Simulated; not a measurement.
**BO: which structure is lowest**

Which of 2 starting structures gives the lowest energy for BO? Each is relaxed alike.

Computed with an electronic-structure code (DFT PBE, scalar-relativistic, plane waves, PAW, unless a step's input says otherwise).

5 further runs of the same task are left out: 5 set aside as unsound or not needed.

### Step 1. Starting point

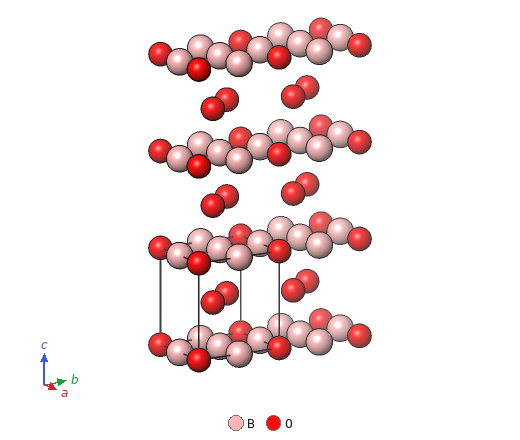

Start, viewed slightly off an axis; boron pink, oxygen red. 1×2×3 cells are drawn. Atoms on the faces are drawn again on the opposite ones.

Structure file:

```xyz
6
Lattice="3.8586 0.0000 0.0000 -1.9293 3.3417 0.0000 0.0000 0.0000 3.1132" Properties=species:S:1:pos:R:3 pbc="T T T"
B     1.9293    0.0000    0.0000
B     0.9647    1.6708    0.0000
B    -0.9647    1.6708    0.0000
O     0.0000    0.0000    0.0000
O     0.0000    2.2278    1.5566
O     1.9293    1.1139    1.5566
```

This is candidate A: CoSn type (P6/mmm, No. 191).

### Step 2. Quick check of gap, pressure and forces (candidate A)

input.yaml reads:

```yaml
crystal:
  lattice:
    - [3.8586448934, 0.0, 0.0]
    - [-1.9293224467, 3.3416845019, 0.0]
    - [0.0, 0.0, 3.1132248571]
  atoms:
    - { symbol: B, position: [0.5, 0.0, 0.0] }
    - { symbol: B, position: [0.5, 0.5, 0.0] }
    - { symbol: B, position: [0.0, 0.5, 0.0] }
    - { symbol: O, position: [0.0, 0.0, 0.0] }
    - { symbol: O, position: [0.3333333333, 0.6666666667, 0.5] }
    - { symbol: O, position: [0.6666666667, 0.3333333333, 0.5] }
basis:
  ecutwfc: 420
kpoints:
  mp_grid: { grid: [6, 6, 6] }
hamiltonian:
  xc: pbe
scf:
  occupations: { method: gaussian, width: 0.1 }
  lower_state_search: "off"
output:
  forces: true
  stress: true
  eigenvalues: true
```

The run is started by

```
$ dft run input.yaml --threads 1 --pin off --max-ram 2560MiB --backend cpu --events-out ev --progress --plain --runs-dir out
```

The program printed (excerpt; [...] marks lines left out):

```text
Warning: RAYON_NUM_THREADS=1 ignored (pool sized by the plan → 1); use --threads N
[...]
Pseudopotentials: kind: paw
Pseudopotential: B, paw, valence charge 3, recommended cutoff 420 eV (normal), B.paw
Pseudopotential: O, paw, valence charge 6, recommended cutoff 420 eV (normal), O.paw
Functional definition: PBE
[...]
Crystal: 6 atoms, lattice volume = 40.143 Å³
Basis set: ecut = 420 eV, 767 PW (Γ), exchange–correlation on 54×54×48 points (8 copies of the dense FFT grid, shifted against one another)
Bands: 20, of which v1, the nominal top of the filled ones, is band 14 counted from 1 (13 counted from 0)
Symmetry: 24 space group operations
Space group: P6/mmm (ITA 191), of the structure as read, at distance tolerance 3.4e-5 Å
[...]
  atom   1  B     -0.00000000     0.00000000     0.00000000
  atom   2  B     -0.00000000     0.00000000     0.00000000
  atom   3  B      0.00000000     0.00000000     0.00000000
  atom   4  O     -0.00000000    -0.00000000     0.00000000
  atom   5  O      0.00000000    -0.00000000     0.00000000
  atom   6  O      0.00000000     0.00000000     0.00000000
[...]
--- Stress (GPa, compression-positive) ---
       31.395248       0.000000       0.000000
        0.000000      31.395248       0.000000
        0.000000       0.000000     -10.710778
  P = ⅓ Tr σ = 17.3599 GPa (173.599 kbar)
--- Band table (eV; the first three rows and the last of 28) ---
  k-point 0: bands = ["-12.3568", "-8.2878", "-8.0717", "1.2801", "1.4769", "1.4769", "3.0559", "3.0559", "4.7929", "6.0567", "6.1394", "8.1348", "8.9305", "8.9305", "14.7381", "14.7381", "15.0321", "15.0321", "16.6014"]
[...]
```

Wall time 1.6 s (1 thread of Intel Xeon Platinum 8259CL at 2.50GHz (Skylake/Cascade Lake), shared host); peak memory 0.35 GiB.

Read-out: pressure 17.4 GPa, largest force 0.00 eV/Å, gap on this mesh none (metal). With stress or forces this large, a rough relaxation on a coarse mesh goes ahead of the careful one.

### Step 3. Rough relaxation on the coarse mesh (candidate A)

Changes to input.yaml since step 2:

```diff
@@ -25 +25,6 @@
   eigenvalues: true
+relax:
+  adjacent_minimum: "off"
+  f_tol: 0.04
+  max_steps: 70
+  cell: { stress_tol: 0.4 }
```

The run is started by

```
$ dft run input.yaml --threads 1 --pin off --max-ram 2560MiB --backend cpu --events-out ev --progress --plain --runs-dir out
```

The program printed:

```text
Warning: RAYON_NUM_THREADS=1 ignored (pool sized by the plan → 1); use --threads N
Engine: dft, x86_64-unknown-linux-gnu
[... 4 set-up lines as earlier in the session ...]
  parameter kappa = 0.804
  parameter beta = 0.06672455060314922
  exchange = pbe_x(kappa = kappa, mu = beta*pi^2/3)
  correlation = pbe_c(beta = beta)
Crystal: 6 atoms, lattice volume = 40.143 Å³
Basis set: ecut = 420 eV, 767 PW (Γ), exchange–correlation on 54×54×48 points (8 copies of the dense FFT grid, shifted against one another)
Bands: 20, of which v1, the nominal top of the filled ones, is band 14 counted from 1 (13 counted from 0)
[... 2 set-up lines as earlier in the session ...]
k-points: 28 of 216
Non-local potential: B, projectors of the file, l = 0: 2, l = 1: 2, l = 2: 1
Non-local potential: O, projectors of the file, l = 0: 2, l = 1: 2, l = 2: 1
PAW form: soft (Blöchl's): semilocal exchange-correlation on the pseudo side does not see the compensation charge
PAW one-centre angular grid: B, 110 points (default); XC on 64 Gauss nodes
PAW one-centre angular grid: O, 110 points (default); XC on 64 Gauss nodes
Initial density: superposition of atomic densities (neutral atoms: chi_scale 0, normalization atom), corrected by the library's trained network
Initial wavefunctions: pseudopotential atomic-orbital guess
Functional: x = pbe(κ = 0.804, μ = 0.2195149727645171), c = pbe(β = 0.06672455060314922)
SCF iter   1: F=—  HF=-2157.507088 eV  |F-HF|=—  |Δ(HF+E_count)|=         —  Δρ=2.36e-2  dr2=2.74e-1  ethr=1.77e-3  ⟨swp⟩=5.5  Hψ=2715  notcnv=0  defer=3
preconditioner: auto → none  [insulator: Δε(μ)=0.178 eV  Ē_g=13.664 eV  σ=0.100 eV  W_gap=0.66  n_scr=8 (ndim 8)  ℏωp=30.5 eV  f_vac=0.001  D(μ)=0.53/eV (n_scr^D=0)  ε∞_Penn≈6.0]
SCF iter   2: F=—  HF=-2157.444463 eV  |F-HF|=—  |Δ(HF+E_count)|=   6.26e-2  Δρ=8.52e-3  dr2=4.01e-2  ethr=1.02e-3  ⟨swp⟩=2.0  Hψ=911  notcnv=0  defer=48
SCF iter   3: F=—  HF=-2157.433669 eV  |F-HF|=—  |Δ(HF+E_count)|=   1.08e-2  Δρ=7.45e-4  dr2=9.44e-5  ethr=1.48e-4  ⟨swp⟩=2.0  Hψ=855  notcnv=0  defer=48
SCF iter   4: F=—  HF=-2157.433668 eV  |F-HF|=—  |Δ(HF+E_count)|=   1.06e-6  Δρ=1.36e-4  dr2=3.72e-6  ethr=3.50e-7  ⟨swp⟩=2.0  Hψ=876  notcnv=0  defer=48
iter 5 did not close the SCF: its close was put off for the readings that it lacked (scf_convergence_deferred on its scf_iter line)
SCF iter   5: F=-2157.433671 eV  HF=-2157.433671 eV  |F-HF|=3.93e-8  |Δ(HF+E_count)|=   2.59e-6  Δρ=1.69e-5  dr2=7.97e-8  ethr=1.38e-8  ⟨swp⟩=2.2  Hψ=860  notcnv=0  defer=48
SCF iter   6: F=-2157.433671 eV  HF=-2157.433671 eV  |F-HF|=1.51e-10  |Δ(HF+E_count)|=   1.31e-8  Δρ=1.64e-6  dr2=7.48e-10  ethr=2.95e-10  ⟨swp⟩=7.5  Hψ=2550  notcnv=0
SCF 1 converged in 6 iterations: F = -2157.433671 eV  dr2 = 7.48e-10
relax step   1: F+E_penalty+E_count = -2157.43367056 eV  Δ(F+E_penalty+E_count) = +0.000e0 eV  max|allowed force component| = 1.110e-16 eV/Å  Δτ_max = 0.0000 Å  P = +17.360 GPa  Ω = 40.143 Å³  (6 SCF iters, dr2 threshold 1.00e-7 eV, accepted)
Crystal: 6 atoms, lattice volume = 41.530 Å³
Basis set: ecut = 420 eV, 827 PW (Γ), exchange–correlation on 54×54×48 points (8 copies of the dense FFT grid, shifted against one another)
Initial density: handed on by an earlier stage of this run
Initial wavefunctions: those handed on with the density
iter 1 solved again at ethr=1.53e-4 eV; its pass at ethr=3.10e-3 eV (dr2=4.13e-2 eV) is discarded
SCF iter   1: F=—  HF=-2157.796852 eV  |F-HF|=—  |Δ(HF+E_count)|=         —  Δρ=1.03e-2  dr2=4.03e-2  ethr=1.53e-4  ⟨swp⟩=1.4  Hψ=3514  notcnv=0
preconditioner: auto → none  [metal: Δε(μ)=0.059 eV  Ē_g=13.371 eV  σ=0.100 eV  W_gap=0.32  n_scr=8 (ndim 8)  ℏωp=29.9 eV  f_vac=0.000  D(μ)=1.67/eV (n_scr^D=8)]
SCF iter   2: F=—  HF=-2157.787381 eV  |F-HF|=—  |Δ(HF+E_count)|=   9.47e-3  Δρ=4.45e-3  dr2=7.35e-3  ethr=1.49e-4  ⟨swp⟩=1.1  Hψ=583  notcnv=0
SCF iter   3: F=—  HF=-2157.785396 eV  |F-HF|=—  |Δ(HF+E_count)|=   1.98e-3  Δρ=3.63e-4  dr2=4.49e-5  ethr=2.72e-5  ⟨swp⟩=2.6  Hψ=833  notcnv=0
SCF iter   4: F=—  HF=-2157.785397 eV  |F-HF|=—  |Δ(HF+E_count)|=   5.41e-7  Δρ=7.89e-5  dr2=1.16e-6  ethr=1.66e-7  ⟨swp⟩=2.3  Hψ=942  notcnv=0
iter 5 did not close the SCF: its close was put off for the readings that it lacked (scf_convergence_deferred on its scf_iter line)
SCF iter   5: F=-2157.785397 eV  HF=-2157.785397 eV  |F-HF|=7.20e-8  |Δ(HF+E_count)|=   7.40e-7  Δρ=1.80e-5  dr2=1.24e-7  ethr=4.29e-9  ⟨swp⟩=2.2  Hψ=870  notcnv=0
SCF iter   6: F=-2157.785397 eV  HF=-2157.785397 eV  |F-HF|=9.73e-10  |Δ(HF+E_count)|=   2.12e-9  Δρ=2.48e-6  dr2=1.24e-9  ethr=4.61e-10  ⟨swp⟩=2.7  Hψ=1972  notcnv=0
SCF 2 converged in 6 iterations: F = -2157.785397 eV  dr2 = 1.24e-9
relax step   2: F+E_penalty+E_count = -2157.78539739 eV  Δ(F+E_penalty+E_count) = -3.517e-1 eV  max|allowed force component| = 1.110e-16 eV/Å  Δτ_max = 0.0000 Å  P = +7.063 GPa  Ω = 41.530 Å³  energy of the carried Pulay correction = -7.584e-3 eV  (6 SCF iters, dr2 threshold 6.00e-7 eV, accepted)
Crystal: 6 atoms, lattice volume = 42.403 Å³
Basis set: ecut = 420 eV, 837 PW (Γ), exchange–correlation on 54×54×48 points (8 copies of the dense FFT grid, shifted against one another)
iter 1 solved again at ethr=5.87e-5 eV; its pass at ethr=3.10e-3 eV (dr2=1.59e-2 eV) is discarded
SCF iter   1: F=—  HF=-2157.861823 eV  |F-HF|=—  |Δ(HF+E_count)|=         —  Δρ=7.85e-3  dr2=1.58e-2  ethr=5.87e-5  ⟨swp⟩=1.5  Hψ=3525  notcnv=0
preconditioner: auto → none  [metal: Δε(μ)=0.057 eV  Ē_g=13.315 eV  σ=0.100 eV  W_gap=0.30  n_scr=8 (ndim 8)  ℏωp=29.6 eV  f_vac=0.000  D(μ)=1.55/eV (n_scr^D=8)]
SCF iter   2: F=—  HF=-2157.858275 eV  |F-HF|=—  |Δ(HF+E_count)|=   3.55e-3  Δρ=3.55e-3  dr2=3.22e-3  ethr=5.86e-5  ⟨swp⟩=1.0  Hψ=560  notcnv=0
SCF iter   3: F=—  HF=-2157.857530 eV  |F-HF|=—  |Δ(HF+E_count)|=   7.45e-4  Δρ=1.92e-4  dr2=8.41e-6  ethr=1.19e-5  ⟨swp⟩=2.6  Hψ=833  notcnv=0
SCF iter   4: F=—  HF=-2157.857540 eV  |F-HF|=—  |Δ(HF+E_count)|=   1.00e-5  Δρ=4.17e-5  dr2=2.73e-7  ethr=3.11e-8  ⟨swp⟩=2.0  Hψ=898  notcnv=0
iter 5 did not close the SCF: its close was put off for the readings that it lacked (scf_convergence_deferred on its scf_iter line)
SCF iter   5: F=-2157.857540 eV  HF=-2157.857540 eV  |F-HF|=2.34e-9  |Δ(HF+E_count)|=   2.18e-7  Δρ=4.85e-6  dr2=8.12e-9  ethr=1.01e-9  ⟨swp⟩=2.2  Hψ=850  notcnv=0
SCF iter   6: F=-2157.857540 eV  HF=-2157.857540 eV  |F-HF|=1.67e-10  |Δ(HF+E_count)|=   1.92e-9  Δρ=1.08e-6  dr2=3.38e-10  ethr=3.01e-11  ⟨swp⟩=1.6  Hψ=1598  notcnv=0
SCF 3 converged in 6 iterations: F = -2157.857540 eV  dr2 = 3.38e-10
relax step   3: F+E_penalty+E_count = -2157.85754003 eV  Δ(F+E_penalty+E_count) = -7.214e-2 eV  max|allowed force component| = 7.401e-17 eV/Å  Δτ_max = 0.0000 Å  P = +2.252 GPa  Ω = 42.403 Å³  energy of the carried Pulay correction = -1.227e-2 eV  (6 SCF iters, dr2 threshold 6.00e-7 eV, accepted)
[... 13 lines left out ...]
relax step   4: F+E_penalty+E_count = -2157.86331209 eV  Δ(F+E_penalty+E_count) = -5.772e-3 eV  max|allowed force component| = 2.621e-17 eV/Å  Δτ_max = 0.0000 Å  P = +0.611 GPa  Ω = 42.660 Å³  energy of the carried Pulay correction = -1.356e-2 eV  (6 SCF iters, dr2 threshold 6.00e-7 eV, accepted)
[... 13 lines left out ...]
relax step   5: F+E_penalty+E_count = -2157.86303737 eV  Δ(F+E_penalty+E_count) = +2.747e-4 eV  max|allowed force component| = 7.401e-17 eV/Å  Δτ_max = 0.0000 Å  P = +0.068 GPa  Ω = 42.756 Å³  energy of the carried Pulay correction = -1.405e-2 eV  (6 SCF iters, dr2 threshold 6.00e-7 eV, accepted)
[... 12 lines left out ...]
relax step   6: F+E_penalty+E_count = -2157.89364791 eV  Δ(F+E_penalty+E_count) = -3.061e-2 eV  max|allowed force component| = 1.110e-16 eV/Å  Δτ_max = 0.0000 Å  P = +1.093 GPa  Ω = 42.756 Å³  stress off target by 1.57e0 GPa  SCF on the basis re-selected at this cell (its energy is not comparable with the rows above)  (6 SCF iters)
[... 14 lines left out ...]
relax step   7: F+E_penalty+E_count = -2157.89370161 eV  Δ(F+E_penalty+E_count) = -5.370e-5 eV  max|allowed force component| = 1.295e-16 eV/Å  Δτ_max = 0.0000 Å  P = +0.088 GPa  Ω = 42.963 Å³  energy of the carried Pulay correction = -1.067e-3 eV  (6 SCF iters, dr2 threshold 6.00e-7 eV, accepted)
iter 1 solved again at ethr=3.80e-8 eV; its pass at ethr=3.10e-3 eV (dr2=1.03e-5 eV) is discarded
SCF iter   1: F=—  HF=-2157.894570 eV  |F-HF|=—  |Δ(HF+E_count)|=         —  Δρ=3.74e-5  dr2=9.05e-8  ethr=3.80e-8  ⟨swp⟩=3.5  Hψ=4295  notcnv=0
preconditioner: auto → none  [metal: Δε(μ)=0.074 eV  Ē_g=13.150 eV  σ=0.100 eV  W_gap=0.38  n_scr=8 (ndim 8)  ℏωp=29.4 eV  f_vac=0.000  D(μ)=1.50/eV (n_scr^D=8)]
SCF iter   2: F=—  HF=-2157.894585 eV  |F-HF|=—  |Δ(HF+E_count)|=   1.51e-5  Δρ=1.66e-5  dr2=1.41e-8  ethr=3.35e-10  ⟨swp⟩=2.1  Hψ=938  notcnv=0
iter 3 did not close the SCF: its close was put off for the readings that it lacked (scf_convergence_deferred on its scf_iter line)
SCF iter   3: F=-2157.894585 eV  HF=-2157.894585 eV  |F-HF|=1.34e-9  |Δ(HF+E_count)|=   3.98e-8  Δρ=2.68e-6  dr2=4.40e-10  ethr=5.21e-11  ⟨swp⟩=2.0  Hψ=911  notcnv=0
iter 4 did not close the SCF: its close was put off for the readings that it lacked (scf_convergence_deferred on its scf_iter line)
SCF iter   4: F=-2157.894585 eV  HF=-2157.894585 eV  |F-HF|=2.23e-11  |Δ(HF+E_count)|=   1.42e-9  Δρ=3.03e-7  dr2=9.63e-12  ethr=1.63e-12  ⟨swp⟩=2.0  Hψ=934  notcnv=0
iter 5 did not close the SCF: its close was put off for the readings that it lacked (scf_convergence_deferred on its scf_iter line)
SCF iter   5: F=-2157.894585 eV  HF=-2157.894585 eV  |F-HF|=4.55e-13  |Δ(HF+E_count)|=  2.36e-11  Δρ=3.04e-8  dr2=1.98e-13  ethr=1.00e-12  ⟨swp⟩=1.0  Hψ=560  notcnv=0
iter 6 did not close the SCF: its close was put off for the readings that it lacked (scf_convergence_deferred on its scf_iter line)
SCF iter   6: F=-2157.894585 eV  HF=-2157.894585 eV  |F-HF|=0.00e0  |Δ(HF+E_count)|=    0.00e0  Δρ=5.15e-9  dr2=4.63e-15  ethr=1.00e-12  ⟨swp⟩=1.0  Hψ=560  notcnv=0
SCF iter   7: F=-2157.894585 eV  HF=-2157.894585 eV  |F-HF|=0.00e0  |Δ(HF+E_count)|=    0.00e0  Δρ=1.23e-9  dr2=4.78e-16  ethr=1.00e-12  ⟨swp⟩=1.0  Hψ=1232  notcnv=0
SCF 8 converged in 7 iterations: F = -2157.894585 eV  dr2 = 4.78e-16
relax step   8: F+E_penalty+E_count = -2157.89458478 eV  Δ(F+E_penalty+E_count) = -8.832e-4 eV  max|allowed force component| = 9.252e-17 eV/Å  Δτ_max = 0.0000 Å  P = +0.094 GPa  Ω = 42.963 Å³  stress off target by 1.33e-1 GPa  SCF on the basis re-selected at this cell (its energy is not comparable with the rows above)  (7 SCF iters)
basis re-selected at this cell: Δ(F+E_penalty+E_count) = -8.832e-4 eV, ΔP = +0.006 GPa vs the last step (what re-selecting the basis moved, of the pressure what is left beyond the Pulay correction that the steps carried, after the strain that the cell walked since its last selection, with what the two solves' SCF thresholds leave and, on support functions, any second-order correction that the steps lacked; it is no measure of the basis error at this ecutwfc). This SCF's stress stands 1.33e-1 GPa from its target on what of the cell is left free (relax.cell.stress_tol is 4.00e-1 GPa) and its largest allowed force component is 9.25e-17 eV/Å (relax.f_tol is 4.00e-2 eV/Å): within both
SCF converged after 7 iterations
Free energy (F): -2157.894585 eV
Harris-Foulkes:  -2157.894585 eV  (|F-HF|=0.00e0)
Internal energy: -2157.887079 eV  (E = F + TS)
E sigma→0 (E₀):  -2157.890832 eV
Entropy (-TS):   -0.007505 eV (-1.251 meV/atom)
Fermi energy:    9.862907 eV
--- Per-component energies (eV) ---
  E_band       = 22.472411
  E_kinetic    = 651.278095
  E_local      = -919.579825  (includes V_loc(G=0)·N_el)
  E_nonlocal   = 179.244682
  E_hartree    = 306.624643
  E_xc         = -313.207148
  E_vxc        = -391.389225  (∫ρ·V_xc dr)
  E_paw        = -705.429095  (= ΣΔE_a)
  E_vpaw       = -110.337432  (= ΣTr[D̂ρ^β])
  E_aug_tail   = 0.006830  (compensation charges beyond the density's cutoff)
  E_ewald      = -1356.825261
  E_smearing   = -0.007505  (= −TS)
  E_closure    = -0.000000  (closes the sum)
  Σ components = -2157.894585   (vs F -2157.894585, Δ=0.00e0)
--- Forces (eV/Å), atoms counted from 1 ---
  atom   1  B      0.00000000    -0.00000000     0.00000000
  atom   2  B     -0.00000000     0.00000000     0.00000000
  atom   3  B      0.00000000     0.00000000     0.00000000
  atom   4  O      0.00000000     0.00000000     0.00000000
  atom   5  O     -0.00000000    -0.00000000     0.00000000
  atom   6  O     -0.00000000     0.00000000     0.00000000
  max |Σ_I F_I| component: 3.70e-17 eV/Å
--- Stress (GPa, compression-positive) ---
        0.133451       0.000000      -0.000000
        0.000000       0.133451      -0.000000
       -0.000000      -0.000000       0.014346
  P = ⅓ Tr σ = 0.0937 GPa (0.937 kbar)
--- Band table (eV; the first three rows and the last of 28) ---
  k-point 0: bands = ["-12.9051", "-9.7671", "-8.6133", "1.0872", "1.4525", "1.4525", "1.5745", "1.5745", "4.6470", "4.8365", "6.4739", "7.4126", "7.4126", "7.8888", "13.7472", "13.7472", "14.0457", "14.0457", "15.1326", "15.1326"]
  k-point 1: bands = ["-12.6598", "-9.5659", "-8.7446", "-0.4714", "1.6707", "1.6707", "1.7513", "1.7513", "2.3074", "6.2921", "7.2579", "7.2579", "7.9171", "9.3393", "11.3897", "11.3897", "14.7740", "14.7740", "16.3789", "16.3789"]
  k-point 2: bands = ["-12.0233", "-9.1907", "-9.1002", "-2.1514", "-0.0479", "2.1649", "2.1649", "2.1865", "2.1865", "6.2667", "6.8312", "6.8312", "9.4430", "9.4430", "10.3951", "12.4617", "14.0994", "14.0994", "16.3888", "18.1882"]
  k-point 27: bands = ["-10.3296", "-10.3296", "-9.1940", "-3.1918", "-3.1918", "1.3075", "4.3241", "4.3241", "4.5276", "4.5276", "6.7695", "7.1606", "7.6358", "12.5328", "12.5328", "13.5120", "13.5120", "15.7598", "16.2073", "16.2073"]
--- Relaxed structure (6 steps of the walk, 6 accepted, 2 SCFs on fresh bases) ---
  F+E_penalty+E_count = -2157.89458478 eV   max|allowed force component| = 9.252e-17 eV/Å   (the final SCF, on the basis selected at the relaxed cell)
  cell:  # Å, volume = 42.9633 Å³
    - [4.063541539547451, -7.234643380374062e-35, 0.0]
    - [-2.0317707697737255, 3.5191302025814206, 0.0]
    - [0.0, 0.0, 3.0043987539638386]
  atoms:
    - { symbol: B, position: [0.49999999999999994, -2.7215822369532e-35, 0.0] }
    - { symbol: B, position: [0.5, 0.5, 0.0] }
    - { symbol: B, position: [2.7755575615628914e-17, 0.5, 0.0] }
    - { symbol: O, position: [3.8856314632919045e-35, 1.120651509333671e-35, 0.0] }
    - { symbol: O, position: [0.33333333333333337, 0.6666666666666669, 0.49999999999999994] }
    - { symbol: O, position: [0.6666666666666667, 0.33333333333333337, 0.49999999999999994] }
```

Run time: 16 s. Hardware: 1 thread of Intel Xeon Platinum 8259CL at 2.50GHz (Skylake/Cascade Lake), shared host; peak memory 0.38 GiB.

The steps of the relaxation:

| step | E - E(step 1) (eV/cell) | largest force component (eV/Å) | pressure (GPa) | volume (Å³) |
| --- | --- | --- | --- | --- |
| 1 | 0.0000 | 0.0000 | 17.36 | 40.14 |
| 2 | -0.3517 | 0.0000 | 7.06 | 41.53 |
| 3 | -0.4239 | 0.0000 | 2.25 | 42.40 |
| 4 | -0.4296 | 0.0000 | 0.61 | 42.66 |
| 5 | -0.4294 | 0.0000 | 0.07 | 42.76 |
| 6 | -0.4600 | 0.0000 | 1.09 | 42.76 |
| 7 | -0.4600 | 0.0000 | 0.09 | 42.96 |
| 8 | -0.4609 | 0.0000 | 0.09 | 42.96 |

Step 1 is the start. Steps 6, 8 each repeat the geometry before them on a plane-wave basis chosen anew, so the energy can jump there without any move.

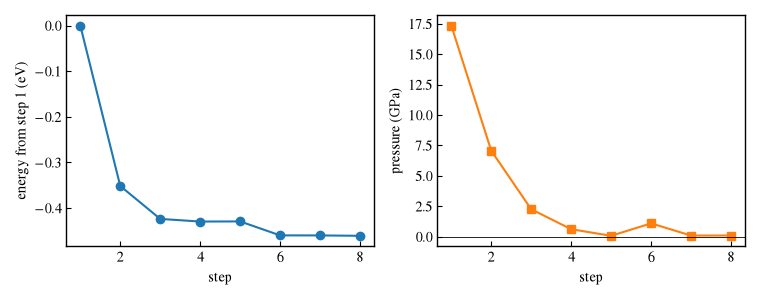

Energy and pressure along the relaxation.

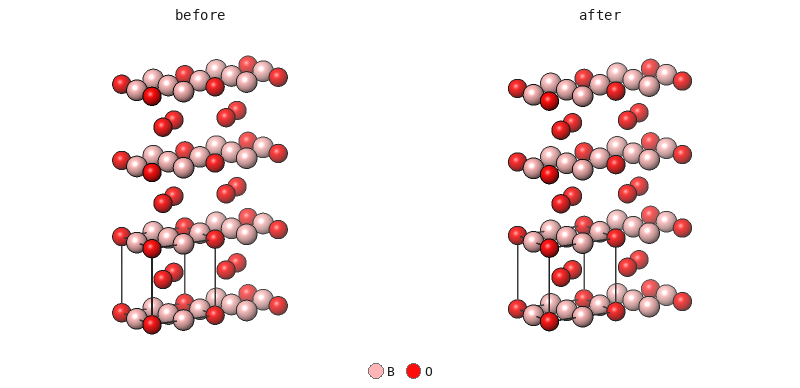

The structure before (left) and after (right) the relaxation, drawn at the same scale.

|  | before | after | change |
| --- | --- | --- | --- |
| a (Å) | 3.859 | 4.064 | +5.3 % |
| b (Å) | 3.859 | 4.064 | +5.3 % |
| c (Å) | 3.113 | 3.004 | -3.5 % |
| volume (Å³/atom) | 6.69 | 7.16 | +7.0 % |
| shortest distance (Å) | 1.914 | 1.906 | -0.4 % |
| space group (0.01 Å) | P6/mmm | P6/mmm | same |

Forces and stress were held to the start's 24 operations: a distortion of lower symmetry was not tested.

(Continued in part 2 of 4.)
